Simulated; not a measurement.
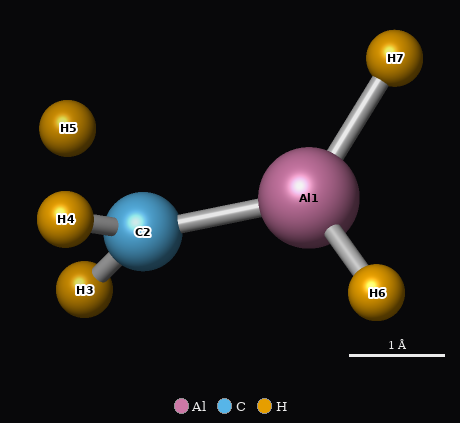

The input geometry (ball-and-stick view, seen at a tilt; atoms are numbered from 1 in the order of the input). Sticks mark near contacts. Bond lengths as drawn: Al–C 1.81 Å, Al–H 1.49 to 1.73 Å and C–H 1.04 to 1.09 Å.

## Molecular dynamics of CH₅Al (part 1 of 6)

The run: molecular dynamics of CH₅Al. Method and program: RKS PBE0/def2-SVP.

It belongs to a series of runs on one base structure; here: dynamics from the last frame of an earlier run. Figures and captions count atoms from 1; the log counts them from 0 in places.

What the program printed
```
Engine: dft, x86_64-unknown-linux-gnu
Functional definition: PBE0
  parameter a = 0.25
  parameter kappa = 0.804
  parameter beta = 0.06672455060314922
  exchange = (1 - a)*pbe_x(kappa = kappa, mu = beta*pi^2/3) + a*exact_x
  correlation = pbe_c(beta = beta)
612 factors; integrals over basis functions are off by at most 3.1e-4 eV
mean field evaluation 1: about -7699.4403 eV, gradient 4.5e1 eV
mean field evaluation 2: about -7694.7851 eV, gradient 5.6e1 eV
mean field evaluation 4: about -7704.7781 eV, gradient 1.2e0 eV
mean field evaluation 8: about -7704.7816 eV, gradient 4.2e-3 eV
mean field -7704.78156352 eV, -283.1454999708 hartree, gradient 1.9e-5 eV, S^2 0.000000; 0 other end points of the search recorded, 0 dependent functions left out
the calculation of the forces begins
reference -7704.78159059 eV, -283.1455009656 hartree; 12, 12 occupied and 45, 45 virtual orbitals, 612 factors
md step     0: t =     0.00 fs  T =   500.0 K  F+E_penalty+E_count = -7704.78156352 eV  E_kin = 0.323150 eV  conserved = -7704.45841352 eV  (21 SCF iters)
these checks for a lower state are left out or cut short: starts, cluster_reference, orbital_swaps, neighbouring_geometries, increment
612 factors; integrals over basis functions are off by at most 3.1e-4 eV
mean field evaluation 16: about -7704.9814 eV, gradient 2.3e-2 eV
mean field -7704.98136980 eV, -283.1528427160 hartree, gradient 2.4e-5 eV, S^2 0.000000; 0 other end points of the search recorded, 0 dependent functions left out
the calculation of the forces begins
reference -7704.98139680 eV, -283.1528437086 hartree; 12, 12 occupied and 45, 45 virtual orbitals, 612 factors
md step     1: t =     0.50 fs  T =   807.0 K  F+E_penalty+E_count = -7704.98136980 eV  E_kin = 0.521596 eV  conserved = -7704.45977368 eV  (21 SCF iters)
[... from here on the SCF iterations and repeated set-up lines of each step are left out, up to the last step ...]
md step     2: t =     1.00 fs  T =  1220.9 K  F+E_penalty+E_count = -7705.25050860 eV  E_kin = 0.789083 eV  conserved = -7704.46142534 eV  (21 SCF iters)
md step     3: t =     1.50 fs  T =  1702.6 K  F+E_penalty+E_count = -7705.56336160 eV  E_kin = 1.100367 eV  conserved = -7704.46299462 eV  (21 SCF iters)
md step     4: t =     2.00 fs  T =  2214.1 K  F+E_penalty+E_count = -7705.89547646 eV  E_kin = 1.430958 eV  conserved = -7704.46451875 eV  (21 SCF iters)
md step     5: t =     2.50 fs  T =  2718.6 K  F+E_penalty+E_count = -7706.22355260 eV  E_kin = 1.757061 eV  conserved = -7704.46649192 eV  (21 SCF iters)
md step     6: t =     3.00 fs  T =  3170.7 K  F+E_penalty+E_count = -7706.51894172 eV  E_kin = 2.049234 eV  conserved = -7704.46970796 eV  (21 SCF iters)
md step     7: t =     3.50 fs  T =  3500.8 K  F+E_penalty+E_count = -7706.73740467 eV  E_kin = 2.262592 eV  conserved = -7704.47481312 eV  (21 SCF iters)
md step     8: t =     4.00 fs  T =  3608.1 K  F+E_penalty+E_count = -7706.81288808 eV  E_kin = 2.331906 eV  conserved = -7704.48098184 eV  (21 SCF iters)
md step     9: t =     4.50 fs  T =  3391.8 K  F+E_penalty+E_count = -7706.67551178 eV  E_kin = 2.192114 eV  conserved = -7704.48339790 eV  (21 SCF iters)
md step    10: t =     5.00 fs  T =  2864.5 K  F+E_penalty+E_count = -7706.32498285 eV  E_kin = 1.851296 eV  conserved = -7704.47368696 eV  (21 SCF iters)
md step    11: t =     5.50 fs  T =  2292.6 K  F+E_penalty+E_count = -7705.93523293 eV  E_kin = 1.481730 eV  conserved = -7704.45350311 eV  (21 SCF iters)
md step    12: t =     6.00 fs  T =  2095.4 K  F+E_penalty+E_count = -7705.80046744 eV  E_kin = 1.354275 eV  conserved = -7704.44619265 eV  (21 SCF iters)
md step    13: t =     6.50 fs  T =  2412.7 K  F+E_penalty+E_count = -7706.02128140 eV  E_kin = 1.559344 eV  conserved = -7704.46193751 eV  (21 SCF iters)
md step    14: t =     7.00 fs  T =  2939.8 K  F+E_penalty+E_count = -7706.37808123 eV  E_kin = 1.899968 eV  conserved = -7704.47811359 eV  (21 SCF iters)
md step    15: t =     7.50 fs  T =  3305.8 K  F+E_penalty+E_count = -7706.61770196 eV  E_kin = 2.136528 eV  conserved = -7704.48117386 eV  (21 SCF iters)
md step    16: t =     8.00 fs  T =  3376.4 K  F+E_penalty+E_count = -7706.65879200 eV  E_kin = 2.182143 eV  conserved = -7704.47664933 eV  (21 SCF iters)
md step    17: t =     8.50 fs  T =  3201.7 K  F+E_penalty+E_count = -7706.54068928 eV  E_kin = 2.069287 eV  conserved = -7704.47140188 eV  (21 SCF iters)
md step    18: t =     9.00 fs  T =  2877.7 K  F+E_penalty+E_count = -7706.32754516 eV  E_kin = 1.859835 eV  conserved = -7704.46771066 eV  (21 SCF iters)
md step    19: t =     9.50 fs  T =  2481.0 K  F+E_penalty+E_count = -7706.06882491 eV  E_kin = 1.603498 eV  conserved = -7704.46532731 eV  (22 SCF iters)
md step    20: t =    10.00 fs  T =  2065.3 K  F+E_penalty+E_count = -7705.79828918 eV  E_kin = 1.334802 eV  conserved = -7704.46348692 eV  (21 SCF iters)
md step    21: t =    10.50 fs  T =  1673.0 K  F+E_penalty+E_count = -7705.54300874 eV  E_kin = 1.081264 eV  conserved = -7704.46174510 eV  (21 SCF iters)
md step    22: t =    11.00 fs  T =  1344.2 K  F+E_penalty+E_count = -7705.32894498 eV  E_kin = 0.868767 eV  conserved = -7704.46017807 eV  (22 SCF iters)
md step    23: t =    11.50 fs  T =  1114.5 K  F+E_penalty+E_count = -7705.17947442 eV  E_kin = 0.720287 eV  conserved = -7704.45918709 eV  (22 SCF iters)
md step    24: t =    12.00 fs  T =  1006.4 K  F+E_penalty+E_count = -7705.10947446 eV  E_kin = 0.650424 eV  conserved = -7704.45905067 eV  (22 SCF iters)
md step    25: t =    12.50 fs  T =  1023.6 K  F+E_penalty+E_count = -7705.12119964 eV  E_kin = 0.661571 eV  conserved = -7704.45962844 eV  (22 SCF iters)
md step    26: t =    13.00 fs  T =  1153.6 K  F+E_penalty+E_count = -7705.20608758 eV  E_kin = 0.745556 eV  conserved = -7704.46053172 eV  (21 SCF iters)
md step    27: t =    13.50 fs  T =  1375.0 K  F+E_penalty+E_count = -7705.35025103 eV  E_kin = 0.888691 eV  conserved = -7704.46156036 eV  (21 SCF iters)
md step    28: t =    14.00 fs  T =  1662.7 K  F+E_penalty+E_count = -7705.53758469 eV  E_kin = 1.074584 eV  conserved = -7704.46300050 eV  (21 SCF iters)
md step    29: t =    14.50 fs  T =  1981.3 K  F+E_penalty+E_count = -7705.74616691 eV  E_kin = 1.280515 eV  conserved = -7704.46565241 eV  (21 SCF iters)
md step    30: t =    15.00 fs  T =  2270.1 K  F+E_penalty+E_count = -7705.93772980 eV  E_kin = 1.467151 eV  conserved = -7704.47057834 eV  (21 SCF iters)
md step    31: t =    15.50 fs  T =  2424.7 K  F+E_penalty+E_count = -7706.04512585 eV  E_kin = 1.567071 eV  conserved = -7704.47805533 eV  (21 SCF iters)
md step    32: t =    16.00 fs  T =  2306.8 K  F+E_penalty+E_count = -7705.97547667 eV  E_kin = 1.490883 eV  conserved = -7704.48459366 eV  (22 SCF iters)
md step    33: t =    16.50 fs  T =  1844.2 K  F+E_penalty+E_count = -7705.67155199 eV  E_kin = 1.191895 eV  conserved = -7704.47965717 eV  (21 SCF iters)
md step    34: t =    17.00 fs  T =  1242.4 K  F+E_penalty+E_count = -7705.25883947 eV  E_kin = 0.802969 eV  conserved = -7704.45587001 eV  (21 SCF iters)
md step    35: t =    17.50 fs  T =  1031.3 K  F+E_penalty+E_count = -7705.10402780 eV  E_kin = 0.666542 eV  conserved = -7704.43748610 eV  (21 SCF iters)
md step    36: t =    18.00 fs  T =  1554.0 K  F+E_penalty+E_count = -7705.45877445 eV  E_kin = 1.004353 eV  conserved = -7704.45442110 eV  (21 SCF iters)
md step    37: t =    18.50 fs  T =  2487.9 K  F+E_penalty+E_count = -7706.08932571 eV  E_kin = 1.607953 eV  conserved = -7704.48137225 eV  (21 SCF iters)
md step    38: t =    19.00 fs  T =  3251.9 K  F+E_penalty+E_count = -7706.59098489 eV  E_kin = 2.101686 eV  conserved = -7704.48929871 eV  (21 SCF iters)
md step    39: t =    19.50 fs  T =  3580.4 K  F+E_penalty+E_count = -7706.79722945 eV  E_kin = 2.314045 eV  conserved = -7704.48318466 eV  (22 SCF iters)
md step    40: t =    20.00 fs  T =  3531.8 K  F+E_penalty+E_count = -7706.75720213 eV  E_kin = 2.282633 eV  conserved = -7704.47456937 eV  (22 SCF iters)
md step    41: t =    20.50 fs  T =  3266.1 K  F+E_penalty+E_count = -7706.57888279 eV  E_kin = 2.110880 eV  conserved = -7704.46800318 eV  (21 SCF iters)
md step    42: t =    21.00 fs  T =  2922.1 K  F+E_penalty+E_count = -7706.35247729 eV  E_kin = 1.888546 eV  conserved = -7704.46393083 eV  (21 SCF iters)
md step    43: t =    21.50 fs  T =  2590.1 K  F+E_penalty+E_count = -7706.13597511 eV  E_kin = 1.673992 eV  conserved = -7704.46198311 eV  (21 SCF iters)
md step    44: t =    22.00 fs  T =  2314.5 K  F+E_penalty+E_count = -7705.95762040 eV  E_kin = 1.495877 eV  conserved = -7704.46174358 eV  (21 SCF iters)
md step    45: t =    22.50 fs  T =  2102.8 K  F+E_penalty+E_count = -7705.82153066 eV  E_kin = 1.359030 eV  conserved = -7704.46250022 eV  (21 SCF iters)
md step    46: t =    23.00 fs  T =  1941.1 K  F+E_penalty+E_count = -7705.71788114 eV  E_kin = 1.254561 eV  conserved = -7704.46331975 eV  (21 SCF iters)
md step    47: t =    23.50 fs  T =  1814.2 K  F+E_penalty+E_count = -7705.63604734 eV  E_kin = 1.172512 eV  conserved = -7704.46353565 eV  (21 SCF iters)
md step    48: t =    24.00 fs  T =  1718.9 K  F+E_penalty+E_count = -7705.57400466 eV  E_kin = 1.110950 eV  conserved = -7704.46305476 eV  (21 SCF iters)
md step    49: t =    24.50 fs  T =  1667.2 K  F+E_penalty+E_count = -7705.53973242 eV  E_kin = 1.077519 eV  conserved = -7704.46221359 eV  (21 SCF iters)
md step    50: t =    25.00 fs  T =  1678.7 K  F+E_penalty+E_count = -7705.54639653 eV  E_kin = 1.084932 eV  conserved = -7704.46146406 eV  (21 SCF iters)
md step    51: t =    25.50 fs  T =  1770.9 K  F+E_penalty+E_count = -7705.60570114 eV  E_kin = 1.144532 eV  conserved = -7704.46116920 eV  (21 SCF iters)
md step    52: t =    26.00 fs  T =  1950.9 K  F+E_penalty+E_count = -7705.72242534 eV  E_kin = 1.260837 eV  conserved = -7704.46158796 eV  (21 SCF iters)
md step    53: t =    26.50 fs  T =  2208.8 K  F+E_penalty+E_count = -7705.89053392 eV  E_kin = 1.427542 eV  conserved = -7704.46299205 eV  (21 SCF iters)
md step    54: t =    27.00 fs  T =  2512.1 K  F+E_penalty+E_count = -7706.08936521 eV  E_kin = 1.623548 eV  conserved = -7704.46581728 eV  (21 SCF iters)
md step    55: t =    27.50 fs  T =  2796.5 K  F+E_penalty+E_count = -7706.27805461 eV  E_kin = 1.807366 eV  conserved = -7704.47068839 eV  (21 SCF iters)
md step    56: t =    28.00 fs  T =  2956.7 K  F+E_penalty+E_count = -7706.38877488 eV  E_kin = 1.910902 eV  conserved = -7704.47787259 eV  (21 SCF iters)
md step    57: t =    28.50 fs  T =  2851.9 K  F+E_penalty+E_count = -7706.32849070 eV  E_kin = 1.843175 eV  conserved = -7704.48531610 eV  (21 SCF iters)
md step    58: t =    29.00 fs  T =  2372.5 K  F+E_penalty+E_count = -7706.01878215 eV  E_kin = 1.533361 eV  conserved = -7704.48542095 eV  (21 SCF iters)
md step    59: t =    29.50 fs  T =  1611.8 K  F+E_penalty+E_count = -7705.51012863 eV  E_kin = 1.041738 eV  conserved = -7704.46839032 eV  (21 SCF iters)
md step    60: t =    30.00 fs  T =  1004.9 K  F+E_penalty+E_count = -7705.09388813 eV  E_kin = 0.649445 eV  conserved = -7704.44444344 eV  (22 SCF iters)
md step    61: t =    30.50 fs  T =  1040.0 K  F+E_penalty+E_count = -7705.11860274 eV  E_kin = 0.672122 eV  conserved = -7704.44648064 eV  (22 SCF iters)
md step    62: t =    31.00 fs  T =  1678.2 K  F+E_penalty+E_count = -7705.55630650 eV  E_kin = 1.084647 eV  conserved = -7704.47165984 eV  (21 SCF iters)
md step    63: t =    31.50 fs  T =  2401.3 K  F+E_penalty+E_count = -7706.03900324 eV  E_kin = 1.551990 eV  conserved = -7704.48701276 eV  (21 SCF iters)
md step    64: t =    32.00 fs  T =  2806.1 K  F+E_penalty+E_count = -7706.29891073 eV  E_kin = 1.813559 eV  conserved = -7704.48535189 eV  (21 SCF iters)
md step    65: t =    32.50 fs  T =  2838.4 K  F+E_penalty+E_count = -7706.31143834 eV  E_kin = 1.834463 eV  conserved = -7704.47697543 eV  (21 SCF iters)
md step    66: t =    33.00 fs  T =  2633.8 K  F+E_penalty+E_count = -7706.17138939 eV  E_kin = 1.702244 eV  conserved = -7704.46914509 eV  (21 SCF iters)
md step    67: t =    33.50 fs  T =  2348.2 K  F+E_penalty+E_count = -7705.98173641 eV  E_kin = 1.517612 eV  conserved = -7704.46412422 eV  (21 SCF iters)
md step    68: t =    34.00 fs  T =  2087.8 K  F+E_penalty+E_count = -7705.81132304 eV  E_kin = 1.349356 eV  conserved = -7704.46196729 eV  (21 SCF iters)
md step    69: t =    34.50 fs  T =  1899.3 K  F+E_penalty+E_count = -7705.68935036 eV  E_kin = 1.227527 eV  conserved = -7704.46182318 eV  (21 SCF iters)
md step    70: t =    35.00 fs  T =  1784.7 K  F+E_penalty+E_count = -7705.61600922 eV  E_kin = 1.153482 eV  conserved = -7704.46252733 eV  (22 SCF iters)
md step    71: t =    35.50 fs  T =  1726.4 K  F+E_penalty+E_count = -7705.57892072 eV  E_kin = 1.115749 eV  conserved = -7704.46317175 eV  (22 SCF iters)
md step    72: t =    36.00 fs  T =  1706.9 K  F+E_penalty+E_count = -7705.56654511 eV  E_kin = 1.103161 eV  conserved = -7704.46338390 eV  (22 SCF iters)
md step    73: t =    36.50 fs  T =  1718.8 K  F+E_penalty+E_count = -7705.57405888 eV  E_kin = 1.110852 eV  conserved = -7704.46320710 eV  (22 SCF iters)
md step    74: t =    37.00 fs  T =  1764.1 K  F+E_penalty+E_count = -7705.60300617 eV  E_kin = 1.140167 eV  conserved = -7704.46283871 eV  (22 SCF iters)
md step    75: t =    37.50 fs  T =  1850.4 K  F+E_penalty+E_count = -7705.65838263 eV  E_kin = 1.195921 eV  conserved = -7704.46246147 eV  (22 SCF iters)
md step    76: t =    38.00 fs  T =  1986.0 K  F+E_penalty+E_count = -7705.74576607 eV  E_kin = 1.283571 eV  conserved = -7704.46219513 eV  (22 SCF iters)
md step    77: t =    38.50 fs  T =  2177.4 K  F+E_penalty+E_count = -7705.86934507 eV  E_kin = 1.407226 eV  conserved = -7704.46211951 eV  (22 SCF iters)
md step    78: t =    39.00 fs  T =  2426.5 K  F+E_penalty+E_count = -7706.03058312 eV  E_kin = 1.568255 eV  conserved = -7704.46232821 eV  (21 SCF iters)
md step    79: t =    39.50 fs  T =  2729.0 K  F+E_penalty+E_count = -7706.22675409 eV  E_kin = 1.763750 eV  conserved = -7704.46300393 eV  (21 SCF iters)
md step    80: t =    40.00 fs  T =  3069.4 K  F+E_penalty+E_count = -7706.44827152 eV  E_kin = 1.983753 eV  conserved = -7704.46451826 eV  (21 SCF iters)
md step    81: t =    40.50 fs  T =  3413.2 K  F+E_penalty+E_count = -7706.67347012 eV  E_kin = 2.205948 eV  conserved = -7704.46752242 eV  (21 SCF iters)
md step    82: t =    41.00 fs  T =  3693.5 K  F+E_penalty+E_count = -7706.85994390 eV  E_kin = 2.387105 eV  conserved = -7704.47283854 eV  (22 SCF iters)
md step    83: t =    41.50 fs  T =  3798.0 K  F+E_penalty+E_count = -7706.93516917 eV  E_kin = 2.454631 eV  conserved = -7704.48053820 eV  (21 SCF iters)
md step    84: t =    42.00 fs  T =  3580.9 K  F+E_penalty+E_count = -7706.80161818 eV  E_kin = 2.314345 eV  conserved = -7704.48727346 eV  (21 SCF iters)
md step    85: t =    42.50 fs  T =  2956.0 K  F+E_penalty+E_count = -7706.39402899 eV  E_kin = 1.910490 eV  conserved = -7704.48353887 eV  (21 SCF iters)
md step    86: t =    43.00 fs  T =  2088.3 K  F+E_penalty+E_count = -7705.81210387 eV  E_kin = 1.349653 eV  conserved = -7704.46245116 eV  (21 SCF iters)
md step    87: t =    43.50 fs  T =  1452.7 K  F+E_penalty+E_count = -7705.38228679 eV  E_kin = 0.938857 eV  conserved = -7704.44343003 eV  (21 SCF iters)
md step    88: t =    44.00 fs  T =  1422.6 K  F+E_penalty+E_count = -7705.37231858 eV  E_kin = 0.919451 eV  conserved = -7704.45286769 eV  (21 SCF iters)
md step    89: t =    44.50 fs  T =  1833.0 K  F+E_penalty+E_count = -7705.65777947 eV  E_kin = 1.184653 eV  conserved = -7704.47312632 eV  (21 SCF iters)
md step    90: t =    45.00 fs  T =  2253.5 K  F+E_penalty+E_count = -7705.93627466 eV  E_kin = 1.456406 eV  conserved = -7704.47986836 eV  (21 SCF iters)
md step    91: t =    45.50 fs  T =  2458.6 K  F+E_penalty+E_count = -7706.06542728 eV  E_kin = 1.588969 eV  conserved = -7704.47645813 eV  (22 SCF iters)
md step    92: t =    46.00 fs  T =  2451.7 K  F+E_penalty+E_count = -7706.05668106 eV  E_kin = 1.584518 eV  conserved = -7704.47216326 eV  (21 SCF iters)
md step    93: t =    46.50 fs  T =  2295.6 K  F+E_penalty+E_count = -7705.95311988 eV  E_kin = 1.483659 eV  conserved = -7704.46946076 eV  (21 SCF iters)
md step    94: t =    47.00 fs  T =  2038.5 K  F+E_penalty+E_count = -7705.78490124 eV  E_kin = 1.317467 eV  conserved = -7704.46743387 eV  (21 SCF iters)
md step    95: t =    47.50 fs  T =  1718.9 K  F+E_penalty+E_count = -7705.57632878 eV  E_kin = 1.110919 eV  conserved = -7704.46540945 eV  (21 SCF iters)
md step    96: t =    48.00 fs  T =  1378.1 K  F+E_penalty+E_count = -7705.35408568 eV  E_kin = 0.890654 eV  conserved = -7704.46343119 eV  (21 SCF iters)
md step    97: t =    48.50 fs  T =  1059.1 K  F+E_penalty+E_count = -7705.14621205 eV  E_kin = 0.684489 eV  conserved = -7704.46172273 eV  (22 SCF iters)
md step    98: t =    49.00 fs  T =   801.2 K  F+E_penalty+E_count = -7704.97821138 eV  E_kin = 0.517817 eV  conserved = -7704.46039400 eV  (22 SCF iters)
md step    99: t =    49.50 fs  T =   636.3 K  F+E_penalty+E_count = -7704.87070111 eV  E_kin = 0.411262 eV  conserved = -7704.45943895 eV  (22 SCF iters)
md step   100: t =    50.00 fs  T =   588.1 K  F+E_penalty+E_count = -7704.83891253 eV  E_kin = 0.380093 eV  conserved = -7704.45881931 eV  (22 SCF iters)
md step   101: t =    50.50 fs  T =   672.0 K  F+E_penalty+E_count = -7704.89286388 eV  E_kin = 0.434326 eV  conserved = -7704.45853758 eV  (22 SCF iters)
md step   102: t =    51.00 fs  T =   895.0 K  F+E_penalty+E_count = -7705.03711122 eV  E_kin = 0.578434 eV  conserved = -7704.45867762 eV  (22 SCF iters)
md step   103: t =    51.50 fs  T =  1253.3 K  F+E_penalty+E_count = -7705.26943278 eV  E_kin = 0.810011 eV  conserved = -7704.45942168 eV  (22 SCF iters)
md step   104: t =    52.00 fs  T =  1728.5 K  F+E_penalty+E_count = -7705.57818614 eV  E_kin = 1.117133 eV  conserved = -7704.46105283 eV  (21 SCF iters)
md step   105: t =    52.50 fs  T =  2281.4 K  F+E_penalty+E_count = -7705.93839443 eV  E_kin = 1.474467 eV  conserved = -7704.46392725 eV  (21 SCF iters)
md step   106: t =    53.00 fs  T =  2845.2 K  F+E_penalty+E_count = -7706.30718849 eV  E_kin = 1.838841 eV  conserved = -7704.46834718 eV  (21 SCF iters)
md step   107: t =    53.50 fs  T =  3321.6 K  F+E_penalty+E_count = -7706.62088190 eV  E_kin = 2.146734 eV  conserved = -7704.47414804 eV  (21 SCF iters)
md step   108: t =    54.00 fs  T =  3590.7 K  F+E_penalty+E_count = -7706.80034849 eV  E_kin = 2.320665 eV  conserved = -7704.47968390 eV  (21 SCF iters)
md step   109: t =    54.50 fs  T =  3556.6 K  F+E_penalty+E_count = -7706.77916009 eV  E_kin = 2.298617 eV  conserved = -7704.48054304 eV  (21 SCF iters)
md step   110: t =    55.00 fs  T =  3244.2 K  F+E_penalty+E_count = -7706.56808013 eV  E_kin = 2.096698 eV  conserved = -7704.47138198 eV  (21 SCF iters)
md step   111: t =    55.50 fs  T =  2883.3 K  F+E_penalty+E_count = -7706.31919816 eV  E_kin = 1.863458 eV  conserved = -7704.45574014 eV  (21 SCF iters)
md step   112: t =    56.00 fs  T =  2796.3 K  F+E_penalty+E_count = -7706.25803267 eV  E_kin = 1.807221 eV  conserved = -7704.45081148 eV  (21 SCF iters)
md step   113: t =    56.50 fs  T =  3078.0 K  F+E_penalty+E_count = -7706.45279321 eV  E_kin = 1.989314 eV  conserved = -7704.46347925 eV  (21 SCF iters)
md step   114: t =    57.00 fs  T =  3481.6 K  F+E_penalty+E_count = -7706.72800052 eV  E_kin = 2.250149 eV  conserved = -7704.47785144 eV  (21 SCF iters)
md step   115: t =    57.50 fs  T =  3691.2 K  F+E_penalty+E_count = -7706.86760329 eV  E_kin = 2.385641 eV  conserved = -7704.48196185 eV  (21 SCF iters)
md step   116: t =    58.00 fs  T =  3575.0 K  F+E_penalty+E_count = -7706.78856052 eV  E_kin = 2.310496 eV  conserved = -7704.47806449 eV  (21 SCF iters)
md step   117: t =    58.50 fs  T =  3181.3 K  F+E_penalty+E_count = -7706.52790395 eV  E_kin = 2.056096 eV  conserved = -7704.47180814 eV  (21 SCF iters)
md step   118: t =    59.00 fs  T =  2631.5 K  F+E_penalty+E_count = -7706.16698622 eV  E_kin = 1.700715 eV  conserved = -7704.46627121 eV  (21 SCF iters)
md step   119: t =    59.50 fs  T =  2044.4 K  F+E_penalty+E_count = -7705.78361301 eV  E_kin = 1.321321 eV  conserved = -7704.46229165 eV  (21 SCF iters)
md step   120: t =    60.00 fs  T =  1510.5 K  F+E_penalty+E_count = -7705.43605298 eV  E_kin = 0.976257 eV  conserved = -7704.45979602 eV  (22 SCF iters)
md step   121: t =    60.50 fs  T =  1088.3 K  F+E_penalty+E_count = -7705.16186956 eV  E_kin = 0.703381 eV  conserved = -7704.45848822 eV  (22 SCF iters)
md step   122: t =    61.00 fs  T =   809.4 K  F+E_penalty+E_count = -7704.98120093 eV  E_kin = 0.523140 eV  conserved = -7704.45806066 eV  (22 SCF iters)
md step   123: t =    61.50 fs  T =   684.8 K  F+E_penalty+E_count = -7704.90083168 eV  E_kin = 0.442591 eV  conserved = -7704.45824073 eV  (22 SCF iters)
md step   124: t =    62.00 fs  T =   710.6 K  F+E_penalty+E_count = -7704.91804618 eV  E_kin = 0.459232 eV  conserved = -7704.45881421 eV  (22 SCF iters)
md step   125: t =    62.50 fs  T =   872.9 K  F+E_penalty+E_count = -7705.02378371 eV  E_kin = 0.564133 eV  conserved = -7704.45965027 eV  (22 SCF iters)
md step   126: t =    63.00 fs  T =  1151.1 K  F+E_penalty+E_count = -7705.20468116 eV  E_kin = 0.743969 eV  conserved = -7704.46071176 eV  (22 SCF iters)
md step   127: t =    63.50 fs  T =  1519.2 K  F+E_penalty+E_count = -7705.44386306 eV  E_kin = 0.981839 eV  conserved = -7704.46202429 eV  (22 SCF iters)
```

The PBE0/def2-SVP dynamics run behind this (7 atoms in its input) took 6.5 min of wall time on one thread of Intel Xeon Platinum 8259CL (Skylake/Cascade Lake), with a peak memory of 0.12 GiB. Command: `dft run input.yaml --threads 1 --pin off --max-ram 2048MiB --backend cpu --events-out ev --progress --plain --runs-dir out`. The host was shared with other jobs. The program was a development build.
